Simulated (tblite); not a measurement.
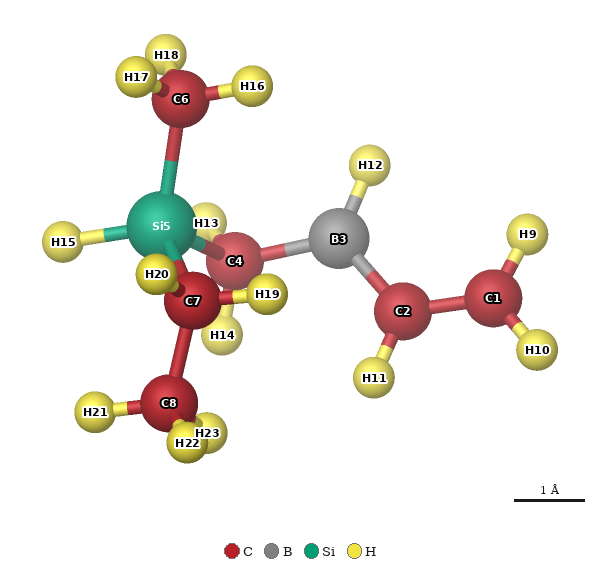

Figure 1. The input geometry (ball-and-stick view, seen at a tilt; atoms are numbered from 1 in the order of the input). Bond lengths as drawn: B–C 1.55 Å, B–H 1.17 Å, C–C 1.33 to 1.53 Å, C–H 1.08 to 1.09 Å, C–Si 1.90 to 1.93 Å and H–Si 1.48 Å.

## Run report: C$_{6}$H$_{15}$BSi, frequency calculation

The run: frequency calculation of C$_{6}$H$_{15}$BSi. Method and program: GFN2-xTB harmonic vibrations, gas phase (tblite 0.8.0).

It belongs to a series of runs on one base structure; here: H on B replaced by vinyl.

## The input
```
{"job": {"kind": "ir", "xc": "GFN2-xTB", "basis": "xTB"}, "charge": 0, "multiplicity": 1}
C      3.164685    -0.689155     1.198550
C      2.110174    -0.801215     0.392350
B      1.692938     0.274426    -0.645163
C      0.465176     0.037915    -1.567631
Si    -1.134653     0.669051    -0.702806
C     -0.949873     2.496494    -0.211398
C     -1.523873    -0.360519     0.858423
C     -1.862548    -1.817766     0.561214
H      3.800060     0.182674     1.170374
H      3.446741    -1.449284     1.913208
H      1.522958    -1.711426     0.478508
H      2.294713     1.281049    -0.699361
H      0.531416     0.572493    -2.514124
H      0.296792    -1.013752    -1.796427
H     -2.251234     0.525494    -1.662863
H     -0.162591     2.625972     0.525494
H     -1.867830     2.891132     0.213250
H     -0.696354     3.109413    -1.070171
H     -0.672433    -0.328390     1.541398
H     -2.363148     0.090066     1.390994
H     -2.727666    -1.883371    -0.094593
H     -2.088723    -2.359083     1.478903
H     -1.029480    -2.315234     0.070763
```

The first line tells a small driver script what to run in tblite; the rest is the geometry in Å.

Run on 1 CPU thread, shared host.

Run as:
```bash
OMP_NUM_THREADS=1 python <driver script> task.json out
```

## The program's output
```
mode    cm-1     km/mol
  1      31.3      0.14
  2      39.2      0.15
  3      66.3      0.02
  4      99.6      0.10
  5     111.5      0.12
  6     132.5      0.72
  7     147.1      0.65
  8     163.5      2.10
  9     209.3      1.49
 10     251.3      0.32
 11     258.3      3.28
 12     295.6      4.91
 13     414.9      0.36
 14     481.1      1.08
 15     608.2     37.23
 16     624.6     61.48
 17     631.5     83.35
 18     697.8      2.01
 19     731.7     26.59
 20     735.7     63.25
 21     746.5     52.82
 22     793.5    145.77
 23     826.4    123.22
 24     832.4    241.55
 25     892.5     60.07
 26     931.3     14.71
 27     953.6     34.96
 28     980.6     19.18
 29    1021.7      9.34
 30    1043.0     28.95
 31    1043.7     15.82
 32    1077.2     17.53
 33    1083.5     23.93
 34    1095.8    175.44
 35    1180.7    207.65
 36    1244.5      5.51
 37    1294.2      5.86
 38    1308.5     18.28
 39    1373.0     13.04
 40    1416.3      0.21
 41    1418.6     11.16
 42    1471.9      0.09
 43    1481.9      0.70
 44    1486.4      0.56
 45    1490.2      0.22
 46    1512.3      1.09
 47    1513.7      2.29
 48    1647.2     53.73
 49    2123.1    379.62
 50    2604.5    143.00
 51    2965.0     46.28
 52    2979.2     26.55
 53    2985.7     39.67
 54    2993.9     33.30
 55    3008.3     77.75
 56    3010.3     43.39
 57    3030.2     48.74
 58    3037.2     28.02
 59    3039.7     34.69
 60    3043.7     37.44
 61    3050.6     23.30
 62    3063.5     52.19
 63    3093.4     54.09
```

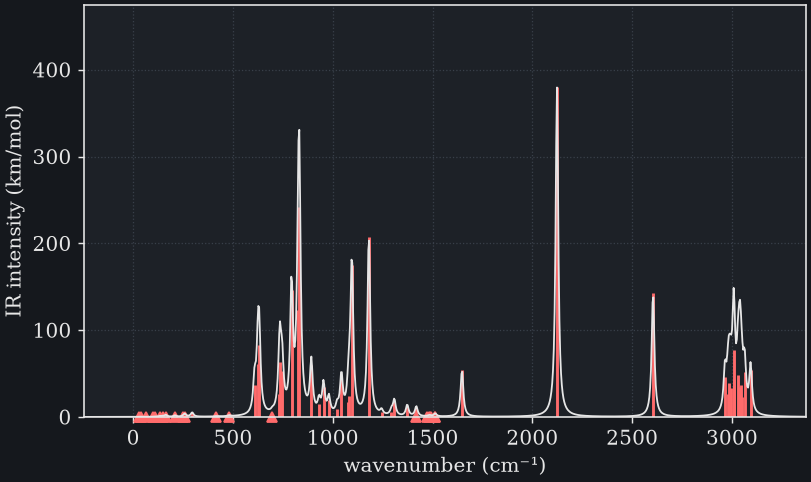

Figure 2. Harmonic infrared spectrum, unscaled: sticks (degenerate modes added up, dark ones marked on the axis) with a Lorentzian envelope of 16 cm⁻¹ full width, scaled to the tallest stick. 63 modes from 31 to 3093 cm⁻¹, none imaginary. The strongest line is at 2123 cm⁻¹ (380 km/mol).

## Results in brief

```tsv
quantity	value
outcome	converged
total energy	−636.5697 eV
zero-point energy	119.9700 kcal/mol
wall time	1.8 s
peak memory	0.18 GiB
```

Hardware: one thread of Arm Neoverse N1. The machine was shared with other jobs.
